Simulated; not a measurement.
The system is armchair BAs nanoribbon (N = 6, H edges).

The structure is that after relaxation.

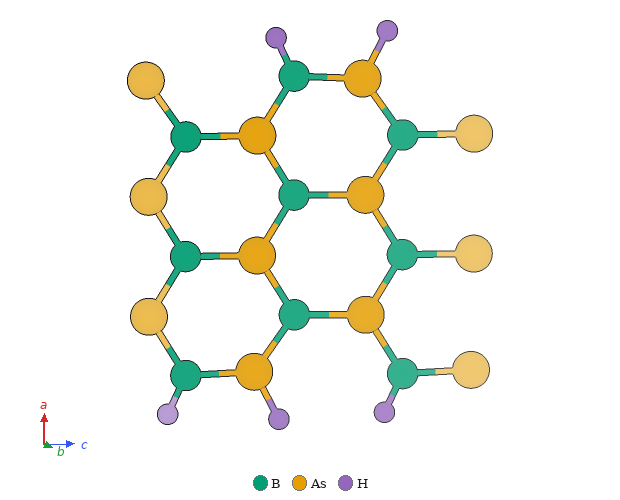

The structure (boron teal, arsenic orange, hydrogen purple). Some periodic images of atoms are drawn too.

The cell holds 16 atoms: 6 B, 6 As and 4 H. Its edges and angles: a = 18.085 Å, b = 7.000 Å, c = 6.116 Å, α = 90.0°, β = 90.0°, γ = 90.0°. Vacuum lies along a and b. The structure's axis is c.

```xyz
16
Lattice="18.0850 0.0000 0.0000 0.0000 7.0000 0.0000 0.0000 0.0000 6.1164" Properties=species:S:1:pos:R:3
B     4.8689    3.5000    0.0340
B     8.1966    3.5000    0.0271
B    11.5436    3.5000    0.0372
As    4.9562    3.5000    1.9631
As    8.2075    3.5000    2.0425
As   11.5618    3.5000    2.0520
H    14.2946    3.5000    2.5792
H     3.6234    3.5000    2.6601
B     6.5414    3.5000    3.0954
B     9.8884    3.5000    3.0853
B    13.2161    3.5000    3.0922
As    6.5232    3.5000    5.1102
As    9.8775    3.5000    5.1007
As   13.1288    3.5000    5.0212
H     3.7904    3.5000    5.6374
H    14.4616    3.5000    5.7183
```

Method: DFT PBE, plane waves, PAW; relaxation at a fixed period. Run with stretch 1.04, cutoff 420 eV, 1×1×10 k-mesh, Fermi-Dirac occupations, smearing width 0.05 eV, PAW set soft 2. Values taken over the cell's volume include its vacuum.

**Question.** Give the electronic bands at this level of theory.

The 112 valence electrons fill 56 bands exactly, which allows a gap. On this path the gap is direct, 1.16 eV, with the valence top at Γ and the conduction bottom at Γ.

Electronic bands along the path, in eV, zero at the Fermi level; v1 is the highest filled band, c1 the lowest empty one:

```
point     v4     v3     v2     v1    c1    c2    c3    c4
    Γ  -2.08  -1.27  -0.84  -0.58  0.58  0.95  1.10  2.71
    Z  -2.35  -2.35  -1.49  -1.49  1.60  1.60  2.08  2.08
```

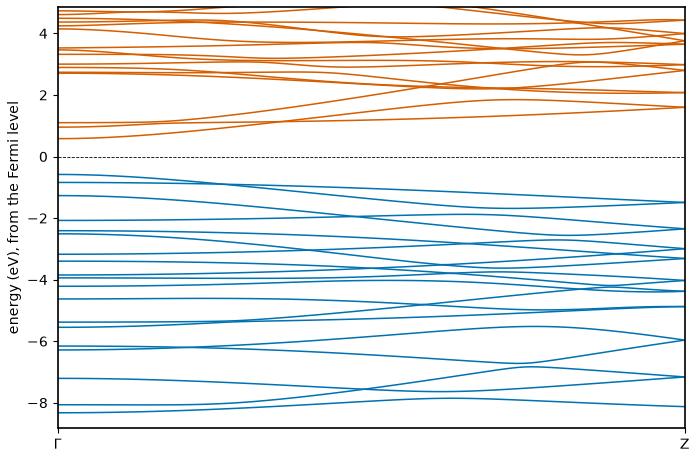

Electronic bands along the path; lines of filled and empty bands in two colours.

Cost of the run (relaxation of atoms and bands, PBE, B3As3H2, 16 atoms, k-mesh 1×1×10, cutoff 420 eV): 45 s of wall time on 4 threads of Intel Xeon Platinum 8559C (Emerald Rapids), shared host.

[Logs are printed without paths, hosts, clocks, repeated set-up lines and the standing remarks that a program may print on its own settings, such as how far it seeks lower states.]

[Hosts, paths, dates, database ids (printed as entryN), source tags and the programs' standing remarks are cut or masked in the printed files.]
